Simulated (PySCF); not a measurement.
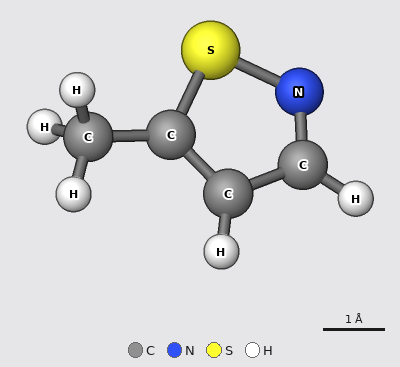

C$_{4}$H$_{5}$NS, before the relaxation. Style: ball-and-stick. Shown at a tilt.

The start comes from GFN2-xTB. Its atoms were then displaced at random by about 0.01 Å.

The calculation used PBE0-D3(BJ)/def2-SVP geometry optimisation, gas phase in PySCF.

```xyz
11

C    -1.6726    0.3892    0.3019
C    -0.2353    0.1766    0.2201
C     0.4702   -0.5335   -0.7052
C     1.8966   -0.4894   -0.3889
N     2.1892    0.1824    0.6677
S     0.8676    0.8387    1.3841
H    -2.0852    0.0290    1.2352
H    -1.8970    1.4865    0.2487
H    -2.1973   -0.0774   -0.5093
H     0.0673   -1.0526   -1.5282
H     2.6345   -0.9753   -0.9417
```

### What does the optimiser find from here?

N5 moves most after the best rigid fit: 0.053 Å. By element the largest moves are N 0.053 Å, H 0.048 Å, C 0.037 Å, S 0.020 Å. Near-neighbour distances that change, for instance: C4–H11 1.042 → 1.095 Å, C3–C4 1.462 → 1.422 Å, C3–H10 1.053 → 1.091 Å, C1–C2 1.455 → 1.491 Å. Bond angles that change, for instance: C4–N5–S6 112.6° → 109.0°, N5–C4–H11 121.2° → 118.5°, C3–C4–N5 114.6° → 116.8°. The energy falls by 4.64 kcal/mol in 4 geometry steps.

The structure at the end:

```xyz
11

C    -1.6971    0.4165    0.3046
C    -0.2253    0.1904    0.2340
C     0.4956   -0.5321   -0.6874
C     1.8847   -0.4965   -0.3836
N     2.2407    0.1875    0.6772
S     0.8870    0.8380    1.3787
H    -2.1218    0.0204    1.2402
H    -1.9442    1.4885    0.2584
H    -2.1984   -0.0843   -0.5347
H     0.0534   -1.0591   -1.5336
H     2.6634   -0.9952   -0.9693
```

After the run, drawn alike:

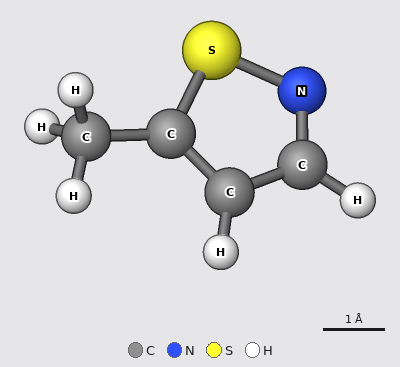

The PBE0-D3(BJ)/def2-SVP geometry optimisation behind this (11 atoms in its input) took 19 s (wall time) on one thread of Intel Xeon Platinum 8488C, with a peak memory of 0.47 GiB. The host was shared with other jobs.
